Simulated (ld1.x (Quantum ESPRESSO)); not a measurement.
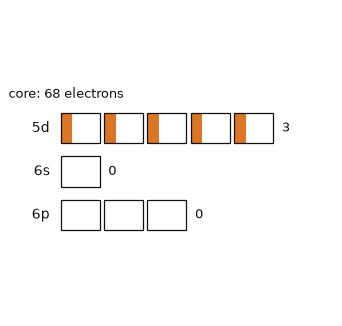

The valence shells of the reference configuration: a box for each of the 2l + 1 orbitals, shaded by the share of the shell that is filled, with the electron count at the right.

## Ta: pseudopotential generation (part 1 of 2)

- system: tantalum (Ta, Z = 73), core [Xe] 4f14, reference valence 5d3 6s0 6p0 (an ion of charge +2), valence charge 5.
- method: PAW potential, PBE, scalar-relativistic, made with ld1.x (Quantum ESPRESSO) 7.5

The input:
```
 &input
   title='Ta', zed=73., rel=1, dft='PBE', iswitch=3,
   config='[Xe] 4f14 5d3 5f-2 6s0 6p0',
   nld=4, rlderiv=3.65, eminld=-3.0, emaxld=5.0, deld=0.02
 /
 &inputp
   pseudotype=3, lpaw=.true., tm=.true., lloc=-2, rcloc=1.30,
   nlcc=.true., new_core_ps=.true., rcore=0.80,
   which_augfun='PSQ', rmatch_augfun=1.00,
   file_pseudopw='Ta.UPF', file_wfcaegen='ae.wfc', file_wfcncgen='nc.wfc', file_beta='beta', file_chi='chi', file_wfcusgen='us.wfc'
 /
8
6S  1  0   0.00   0.00  1.65  2.00  0.0
6S  1  0   0.00  -0.65  1.65  2.00  0.0
6P  2  1   0.00   0.00  2.85  3.20  0.0
6P  2  1   0.00   0.25  2.85  3.20  0.0
5D  3  2   3.00   0.00  1.30  1.70  0.0
5D  3  2   0.00  -0.80  1.30  1.70  0.0
5F  4  3  -2.00  -0.15  2.40  3.35  0.0
5F  4  3  -2.00   1.80  2.40  3.35  0.0
 &test
   configts(1)='5d3 6s0 6p0'
 /
```

Input of the test run:
```
 &input
   title='Ta', zed=73., rel=1, dft='PBE', iswitch=2,
   config='[Xe] 4f14 5d3 5f-2 6s0 6p0'
 /
 &test
   file_pseudo='Ta.UPF', nconf=8,
   configts(1)='5d3 6s0 6p0',
   configts(2)='5d3 6s2 6p0',
   configts(3)='5d3 6s1 6p0',
   configts(4)='5d2 6s0 6p0',
   configts(5)='5d3 6s0 6p2',
   configts(6)='5d4 6s0 6p0',
   configts(7)='5d2 6s2 6p0',
   configts(8)='5d3.5 6s1.5 6p0'
 /
```

Run as:
```bash
ld1.x < Ta.in > Ta.out
```

Log:
```
     Program LD1 v.7.5
     --------------------------- All-electron run ----------------------------

     Ta
     scalar relativistic calculation

     atomic number is 73.00
     dft =PBE   lsd =0 sic =0 latt =0  beta=0.20 tr2=1.0E-14
     Exchange-correlation= PBE
                           (   1   4   3   4   0   0   0)
     mesh =1273 r(mesh) = 100.43799 a.u. xmin = -7.00 dx = 0.01250
     1 Ry =  13.60569312 eV, c = 137.03599908

     n l     nl                  e(Ry)          e(Ha)          e(eV)
     1 0     1S 1( 2.00)     -4952.9143     -2476.4571    -67387.8320
     2 0     2S 1( 2.00)      -851.9005      -425.9503    -11590.6970
     2 1     2P 1( 6.00)      -746.6224      -373.3112    -10158.3152
     3 0     3S 1( 2.00)      -196.0390       -98.0195     -2667.2465
     3 1     3P 1( 6.00)      -164.7314       -82.3657     -2241.2851
     4 0     4S 1( 2.00)       -40.8813       -20.4406      -556.2178
     4 1     4P 1( 6.00)       -30.6132       -15.3066      -416.5142
     3 2     3D 1(10.00)      -128.2256       -64.1128     -1744.5977
     5 0     5S 1( 2.00)        -6.5086        -3.2543       -88.5534
     5 1     5P 1( 6.00)        -4.0391        -2.0195       -54.9542
     4 2     4D 1(10.00)       -17.4756        -8.7378      -237.7678
     4 3     4F 1(14.00)        -2.9596        -1.4798       -40.2678
     5 2     5D 1( 3.00)        -1.3459        -0.6729       -18.3118
     6 0     6S 1( 0.00)        -1.3548        -0.6774       -18.4333
     6 1     6P 1( 0.00)        -0.9218        -0.4609       -12.5421

     final scf error:  3.5E-16 reached in  28 iterations

     Etot =  -31207.404856 Ry,  -15603.702428 Ha, -424598.373629 eV

     Ekin =   34294.401988 Ry,   17147.200994 Ha,  466599.109286 eV
     Encl =  -76998.789005 Ry,  -38499.394503 Ha,-1047621.894050 eV
     Eh   =   12126.435097 Ry,    6063.217548 Ha,  164988.554602 eV
     Exc  =    -629.452935 Ry,    -314.726467 Ha,   -8564.143468 eV

     normalization and overlap integrals

     s(1S/1S) =  1.000000  <r> =   0.0187  <r2> =    0.0005  r(max) =   0.0116
     s(2S/2S) =  1.000000  <r> =   0.0789  <r2> =    0.0074  r(max) =   0.0670
     s(2P/2P) =  1.000000  <r> =   0.0706  <r2> =    0.0061  r(max) =   0.0549
     s(3S/3S) =  1.000000  <r> =   0.2048  <r2> =    0.0479  r(max) =   0.1891
     s(3P/3P) =  1.000000  <r> =   0.2049  <r2> =    0.0487  r(max) =   0.1868
     s(4S/4S) =  1.000000  <r> =   0.4587  <r2> =    0.2376  r(max) =   0.4315
     s(4P/4P) =  1.000000  <r> =   0.4877  <r2> =    0.2706  r(max) =   0.4480
     s(3D/3D) =  1.000000  <r> =   0.1856  <r2> =    0.0404  r(max) =   0.1529
     s(5S/5S) =  1.000000  <r> =   1.1003  <r2> =    1.3611  r(max) =   0.9847
     s(5P/5P) =  1.000000  <r> =   1.2911  <r2> =    1.8910  r(max) =   1.1298
     s(4D/4D) =  1.000000  <r> =   0.5230  <r2> =    0.3172  r(max) =   0.4593
     s(4F/4F) =  1.000000  <r> =   0.6391  <r2> =    0.5200  r(max) =   0.4424
     s(5D/5D) =  1.000000  <r> =   1.9872  <r2> =    4.6506  r(max) =   1.5443
     s(6S/6S) =  1.000000  <r> =   2.8941  <r2> =    9.3827  r(max) =   2.5781
     s(6P/6P) =  1.000000  <r> =   3.6270  <r2> =   14.7365  r(max) =   3.2286

     ------------------------ End of All-electron run ------------------------

     --------------------- Generating PAW atomic setup --------------------

      Generating local potential from pseudized AE potential:
      Matching radius rcloc =   1.3000
      Enforcing V''(0)=0 (lloc=-2)

      Local pseudo, rcloc= 1.296 Estimated cut-off energy=    18.81 Ry

      Computing core charge for nlcc:

       r > 0.81 : true rho core
      Core charge pseudized with two Bessel functions
      Integrated core pseudo-charge :  37.69
      Wfc-us  6S rcutus= 1.983  Estimated cut-off energy=    29.64 Ry
      Wfc-us  6S rcutus= 1.983  Estimated cut-off energy=    30.29 Ry
      Wfc-us  6P rcutus= 3.188  Estimated cut-off energy=     7.33 Ry
      Wfc-us  6P rcutus= 3.188  Estimated cut-off energy=     9.78 Ry
      Wfc-us  5D rcutus= 1.707  Estimated cut-off energy=    38.48 Ry
      Wfc-us  5D rcutus= 1.707  Estimated cut-off energy=    39.65 Ry
      Wfc-us  5F rcutus= 3.352  Estimated cut-off energy=    13.22 Ry
      Wfc-us  5F rcutus= 3.352  Estimated cut-off energy=    22.60 Ry

     Required augmentation: PSQ   radius:    1.000000

     Q pseudized with Bessel functions
     Expected ecutrho=     512.2963 due to l1=  3   l2=  3

     Estimated PAW energy = -633.743070 Ryd

     The PAW screened D coefficients
     4.73935     5.44444     0.00000     0.00000     0.00000     0.00000
     0.00000     0.00000
     5.44444     6.27199     0.00000     0.00000     0.00000     0.00000
     0.00000     0.00000
     0.00000     0.00000     0.52582     0.61127     0.00000     0.00000
     0.00000     0.00000
     0.00000     0.00000     0.61127     0.72493     0.00000     0.00000
     0.00000     0.00000
     0.00000     0.00000     0.00000     0.00000     0.42065     0.33292
     0.00000     0.00000
     0.00000     0.00000     0.00000     0.00000     0.33292     0.26449
     0.00000     0.00000
     0.00000     0.00000     0.00000     0.00000     0.00000     0.00000
     0.00653     0.03468
     0.00000     0.00000     0.00000     0.00000     0.00000     0.00000
     0.03468     0.01621

     The PAW descreened D coefficients (US)
    -2.05857    -2.36417     0.00000     0.00000     0.00000     0.00000
     0.00000     0.00000
    -2.36417    -2.69580     0.00000     0.00000     0.00000     0.00000
     0.00000     0.00000
     0.00000     0.00000     0.66674     0.63670     0.00000     0.00000
     0.00000     0.00000
     0.00000     0.00000     0.63670     0.61782     0.00000     0.00000
     0.00000     0.00000
     0.00000     0.00000     0.00000     0.00000     0.22358     0.18407
     0.00000     0.00000
     0.00000     0.00000     0.00000     0.00000     0.18407     0.15256
     0.00000     0.00000
     0.00000     0.00000     0.00000     0.00000     0.00000     0.00000
     0.08662     0.15443
     0.00000     0.00000     0.00000     0.00000     0.00000     0.00000
     0.15443     0.16756

     ------------------- End of pseudopotential generation -------------------

     --------------------------- All-electron run ----------------------------

     Ta
     scalar relativistic calculation

     atomic number is 73.00
     dft = SLA  PW   PBX  PBC   lsd =0 sic =0 latt =0  beta=0.20 tr2=1.0E-14
     Exchange-correlation=  SLA  PW   PBX  PBC
                           (   1   4   3   4   0   0   0)
     mesh =1273 r(mesh) = 100.43799 a.u. xmin = -7.00 dx = 0.01250
     1 Ry =  13.60569312 eV, c = 137.03599908

     n l     nl                  e(Ry)          e(Ha)          e(eV)
     1 0     1S 1( 2.00)     -4952.9143     -2476.4571    -67387.8320
     2 0     2S 1( 2.00)      -851.9005      -425.9503    -11590.6970
     2 1     2P 1( 6.00)      -746.6224      -373.3112    -10158.3152
     3 0     3S 1( 2.00)      -196.0390       -98.0195     -2667.2465
     3 1     3P 1( 6.00)      -164.7314       -82.3657     -2241.2851
     4 0     4S 1( 2.00)       -40.8813       -20.4406      -556.2178
     4 1     4P 1( 6.00)       -30.6132       -15.3066      -416.5142
     3 2     3D 1(10.00)      -128.2256       -64.1128     -1744.5977
     5 0     5S 1( 2.00)        -6.5086        -3.2543       -88.5534
     5 1     5P 1( 6.00)        -4.0391        -2.0195       -54.9542
     4 2     4D 1(10.00)       -17.4756        -8.7378      -237.7678
     4 3     4F 1(14.00)        -2.9596        -1.4798       -40.2678
     5 2     5D 1( 3.00)        -1.3459        -0.6729       -18.3118
     6 0     6S 1( 0.00)        -1.3548        -0.6774       -18.4333
     6 1     6P 1( 0.00)        -0.9218        -0.4609       -12.5421

     final scf error:  3.5E-16 reached in  28 iterations

     Etot =  -31207.404856 Ry,  -15603.702428 Ha, -424598.373629 eV

     Ekin =   34294.401988 Ry,   17147.200994 Ha,  466599.109286 eV
     Encl =  -76998.789005 Ry,  -38499.394503 Ha,-1047621.894050 eV
     Eh   =   12126.435097 Ry,    6063.217548 Ha,  164988.554602 eV
     Exc  =    -629.452935 Ry,    -314.726467 Ha,   -8564.143468 eV

     normalization and overlap integrals

     s(1S/1S) =  1.000000  <r> =   0.0187  <r2> =    0.0005  r(max) =   0.0116
     s(2S/2S) =  1.000000  <r> =   0.0789  <r2> =    0.0074  r(max) =   0.0670
     s(2P/2P) =  1.000000  <r> =   0.0706  <r2> =    0.0061  r(max) =   0.0549
     s(3S/3S) =  1.000000  <r> =   0.2048  <r2> =    0.0479  r(max) =   0.1891
     s(3P/3P) =  1.000000  <r> =   0.2049  <r2> =    0.0487  r(max) =   0.1868
     s(4S/4S) =  1.000000  <r> =   0.4587  <r2> =    0.2376  r(max) =   0.4315
     s(4P/4P) =  1.000000  <r> =   0.4877  <r2> =    0.2706  r(max) =   0.4480
     s(3D/3D) =  1.000000  <r> =   0.1856  <r2> =    0.0404  r(max) =   0.1529
     s(5S/5S) =  1.000000  <r> =   1.1003  <r2> =    1.3611  r(max) =   0.9847
     s(5P/5P) =  1.000000  <r> =   1.2911  <r2> =    1.8910  r(max) =   1.1298
     s(4D/4D) =  1.000000  <r> =   0.5230  <r2> =    0.3172  r(max) =   0.4593
     s(4F/4F) =  1.000000  <r> =   0.6391  <r2> =    0.5200  r(max) =   0.4424
     s(5D/5D) =  1.000000  <r> =   1.9872  <r2> =    4.6506  r(max) =   1.5443
     s(6S/6S) =  1.000000  <r> =   2.8941  <r2> =    9.3827  r(max) =   2.5781
     s(6P/6P) =  1.000000  <r> =   3.6270  <r2> =   14.7365  r(max) =   3.2286

     ------------------------ End of All-electron run ------------------------

     Computing logarithmic derivative in   3.63573

       Warning: n=1, l=0 expected 0 nodes, found 1
       Setting wfc to zero for this iteration
       (This warning will only be printed once per wavefunction)

       Zero norm: self consistency problem; state:  2 (l=  0, j=0.0)
     Computing logarithmic derivative in   3.63573
     Computing the partial wave expansion
     R is outside the sphere for l=    0 j= 0.00
     R is outside the sphere for l=    0 j= 0.00
     R is outside the sphere for l=    1 j= 0.00
     R is outside the sphere for l=    1 j= 0.00
     R is outside the sphere for l=    2 j= 0.00
     R is outside the sphere for l=    2 j= 0.00
     R is outside the sphere for l=    3 j= 0.00
     R is outside the sphere for l=    3 j= 0.00

     ---------------------- Testing the pseudopotential ----------------------

     Ta
     scalar relativistic calculation

     atomic number is 73.00   valence charge is  5.00
     dft = SLA  PW   PBX  PBC   lsd =0 sic =0 latt =0  beta=0.20 tr2=1.0E-14
     mesh =1273 r(mesh) = 100.43799 xmin = -7.00 dx = 0.01250

     n l     nl             e AE (Ry)        e PS (Ry)    De AE-PS (Ry)
     3 2     5D   1( 3.00)       -1.34589       -1.34589        0.00000
     1 0     6S   1( 0.00)       -1.35483       -1.35483        0.00000
     2 1     6P   1( 0.00)       -0.92183       -0.92183        0.00000

     eps = 6.3E-16  iter =  3

     Etot =  -31207.404856 Ry,  -15603.702428 Ha, -424598.373629 eV
     Etotps =  -633.743071 Ry,    -316.871536 Ha,   -8622.513746 eV

     Ekin =      27.503498 Ry,      13.751749 Ha,     374.204153 eV
     Encl =     -35.902356 Ry,     -17.951178 Ha,    -488.476442 eV
     Ehrt =       4.108717 Ry,       2.054359 Ha,      55.901947 eV
     Ecxc =    -629.452930 Ry,    -314.726465 Ha,   -8564.143404 eV
     (Ecc =    -124.058573 Ry,     -62.029287 Ha,   -1687.902875 eV)

     ---------------------- End of pseudopotential test ----------------------
```

Output of the test run (extracts):
```
     ---------------------- Testing the pseudopotential ----------------------

     Ta
     scalar relativistic calculation

     atomic number is 73.00   valence charge is  5.00
     dft =SLA  PW   PBX  PBC   lsd =0 sic =0 latt =0  beta=0.20 tr2=1.0E-14
     mesh =1273 r(mesh) = 100.43799 xmin = -7.00 dx = 0.01250

     n l     nl             e AE (Ry)        e PS (Ry)    De AE-PS (Ry)
     3 2     5D   1( 3.00)       -1.34589       -1.34589        0.00000
     1 0     6S   1( 0.00)       -1.35483       -1.35483        0.00000
     2 1     6P   1( 0.00)       -0.92183       -0.92183        0.00000

     eps = 6.3E-16  iter =  3

     Etot =  -31207.404855 Ry,  -15603.702428 Ha, -424598.373628 eV
     Etotps =  -633.743071 Ry,    -316.871536 Ha,   -8622.513746 eV

     Ekin =      27.503498 Ry,      13.751749 Ha,     374.204153 eV
     Encl =     -35.902356 Ry,     -17.951178 Ha,    -488.476442 eV
     Ehrt =       4.108717 Ry,       2.054359 Ha,      55.901947 eV
     Ecxc =    -629.452930 Ry,    -314.726465 Ha,   -8564.143404 eV
     (Ecc =    -124.058573 Ry,     -62.029287 Ha,   -1687.902875 eV)

     ---------------------- End of pseudopotential test ----------------------

     ---------------------- Testing the pseudopotential ----------------------

     Ta
     scalar relativistic calculation

     atomic number is 73.00   valence charge is  5.00
     dft =SLA  PW   PBX  PBC   lsd =0 sic =0 latt =0  beta=0.20 tr2=1.0E-14
     mesh =1273 r(mesh) = 100.43799 xmin = -7.00 dx = 0.01250

     n l     nl             e AE (Ry)        e PS (Ry)    De AE-PS (Ry)
     3 2     5D   1( 3.00)       -0.26390       -0.17082       -0.09308  !
     1 0     6S   1( 2.00)       -0.40000       -0.40000        0.00000
     2 1     6P   1( 0.00)       -0.10225       -0.10225        0.00000

     eps = 3.9E-15  iter = 33

     Etot =  -31209.127623 Ry,  -15604.563811 Ha, -424621.813070 eV
     Etotps =  -627.078710 Ry,    -313.539355 Ha,   -8531.840493 eV
     dEtot_ae =      -1.722767 Ry
     dEtot_ps =       6.664361 Ry,   Delta E=      -8.387128 Ry

     Ekin =      -1.312448 Ry,      -0.656224 Ha,     -17.856770 eV
     Encl =       0.000000 Ry,       0.000000 Ha,       0.000000 eV
     Ehrt =       0.000000 Ry,       0.000000 Ha,       0.000000 eV
     Ecxc =    -625.766262 Ry,    -312.883131 Ha,   -8513.983722 eV
     (Ecc =    -124.058573 Ry,     -62.029287 Ha,   -1687.902875 eV)

     ---------------------- End of pseudopotential test ----------------------

     ---------------------- Testing the pseudopotential ----------------------

     Ta
     scalar relativistic calculation

     atomic number is 73.00   valence charge is  5.00
     dft =SLA  PW   PBX  PBC   lsd =0 sic =0 latt =0  beta=0.20 tr2=1.0E-14
     mesh =1273 r(mesh) = 100.43799 xmin = -7.00 dx = 0.01250

     n l     nl             e AE (Ry)        e PS (Ry)    De AE-PS (Ry)
     3 2     5D   1( 3.00)       -0.77071       -1.34589        0.57519  !
     1 0     6S   1( 1.00)       -0.85403       -0.85403        0.00000
     2 1     6P   1( 0.00)       -0.48603       -0.63184        0.14581  !

     eps = 4.8E-15  iter = 27

     Etot =  -31208.505287 Ry,  -15604.252643 Ha, -424613.345757 eV
     Etotps =  -634.597100 Ry,    -317.298550 Ha,   -8634.133394 eV
     dEtot_ae =      -1.100431 Ry
     dEtot_ps =      -0.854028 Ry,   Delta E=      -0.246403 Ry

     Ekin =      26.649469 Ry,      13.324734 Ha,     362.584493 eV
     Encl =     -35.902355 Ry,     -17.951178 Ha,    -488.476430 eV
     Ehrt =       4.108717 Ry,       2.054359 Ha,      55.901946 eV
     Ecxc =    -629.452930 Ry,    -314.726465 Ha,   -8564.143403 eV
     (Ecc =    -124.058573 Ry,     -62.029287 Ha,   -1687.902875 eV)

     ---------------------- End of pseudopotential test ----------------------

     ---------------------- Testing the pseudopotential ----------------------

     Ta
     scalar relativistic calculation

     atomic number is 73.00   valence charge is  5.00
     dft =SLA  PW   PBX  PBC   lsd =0 sic =0 latt =0  beta=0.20 tr2=1.0E-14
     mesh =1273 r(mesh) = 100.43799 xmin = -7.00 dx = 0.01250

     n l     nl             e AE (Ry)        e PS (Ry)    De AE-PS (Ry)
     3 2     5D   1( 2.00)       -2.14090       -2.16676        0.02586  !
     1 0     6S   1( 0.00)       -1.99759       -1.99759        0.00000
     2 1     6P   1( 0.00)       -1.47763       -1.48493        0.00730  !

     eps = 6.0E-15  iter =  5

     Etot =  -31205.670024 Ry,  -15602.835012 Ha, -424574.770038 eV
     Etotps =  -631.996927 Ry,    -315.998463 Ha,   -8598.756240 eV
     dEtot_ae =       1.734832 Ry
     dEtot_ps =       1.746144 Ry,   Delta E=      -0.011313 Ry

     Ekin =      21.628260 Ry,      10.814130 Ha,     294.267474 eV
     Encl =     -27.135426 Ry,     -13.567713 Ha,    -369.196281 eV
     Ehrt =       1.978003 Ry,       0.989001 Ha,      26.912100 eV
     Ecxc =    -628.467764 Ry,    -314.233882 Ha,   -8550.739533 eV
     (Ecc =    -124.058573 Ry,     -62.029287 Ha,   -1687.902875 eV)

     ---------------------- End of pseudopotential test ----------------------

     ---------------------- Testing the pseudopotential ----------------------

     Ta
     scalar relativistic calculation

     atomic number is 73.00   valence charge is  5.00
     dft =SLA  PW   PBX  PBC   lsd =0 sic =0 latt =0  beta=0.20 tr2=1.0E-14
     mesh =1273 r(mesh) = 100.43799 xmin = -7.00 dx = 0.01250

     n l     nl             e AE (Ry)        e PS (Ry)    De AE-PS (Ry)
     3 2     5D   1( 3.00)       -0.44460       -0.44445       -0.00015
     1 0     6S   1( 0.00)       -0.53050       -0.53050        0.00000
     2 1     6P   1( 2.00)       -0.19814       -0.19810       -0.00004

     eps = 6.3E-15  iter = 14

     Etot =  -31208.495905 Ry,  -15604.247952 Ha, -424613.218109 eV
     Etotps =  -634.834370 Ry,    -317.417185 Ha,   -8637.361617 eV
     dEtot_ae =      -1.091049 Ry
     dEtot_ps =      -1.091298 Ry,   Delta E=       0.000249 Ry

     Ekin =      28.673842 Ry,      14.336921 Ha,     390.127493 eV
     Encl =     -41.195785 Ry,     -20.597892 Ha,    -560.497203 eV
     Ehrt =       7.675719 Ry,       3.837859 Ha,     104.433475 eV
     Ecxc =    -629.988146 Ry,    -314.994073 Ha,   -8571.425382 eV
     (Ecc =    -124.058573 Ry,     -62.029287 Ha,   -1687.902875 eV)

     ---------------------- End of pseudopotential test ----------------------

     ---------------------- Testing the pseudopotential ----------------------

     Ta
     scalar relativistic calculation

     atomic number is 73.00   valence charge is  5.00
     dft =SLA  PW   PBX  PBC   lsd =0 sic =0 latt =0  beta=0.20 tr2=1.0E-14
     mesh =1273 r(mesh) = 100.43799 xmin = -7.00 dx = 0.01250

     n l     nl             e AE (Ry)        e PS (Ry)    De AE-PS (Ry)
     3 2     5D   1( 4.00)       -0.66651       -0.66079       -0.00572  !
     1 0     6S   1( 0.00)       -0.79322       -0.79322        0.00000
     2 1     6P   1( 0.00)       -0.44841       -0.44950        0.00109

     eps = 7.1E-16  iter =  7

     Etot =  -31208.399888 Ry,  -15604.199944 Ha, -424611.911735 eV
     Etotps =  -634.733885 Ry,    -317.366943 Ha,   -8635.994455 eV
     dEtot_ae =      -0.995032 Ry
     dEtot_ps =      -0.990814 Ry,   Delta E=      -0.004219 Ry

     Ekin =      30.512128 Ry,      15.256064 Ha,     415.138648 eV
     Encl =     -41.686385 Ry,     -20.843192 Ha,    -567.172155 eV
     Ehrt =       6.600530 Ry,       3.300265 Ha,      89.804781 eV
     Ecxc =    -630.160158 Ry,    -315.080079 Ha,   -8573.765729 eV
     (Ecc =    -124.058573 Ry,     -62.029287 Ha,   -1687.902875 eV)

     ---------------------- End of pseudopotential test ----------------------
```

(Continued in part 2.) Outcome of the run: generated, with a ghost state; ld1.x warns of wrong node counts.

Cost: the run behind this took 3.9 s (wall time) on one thread (processor not recorded).
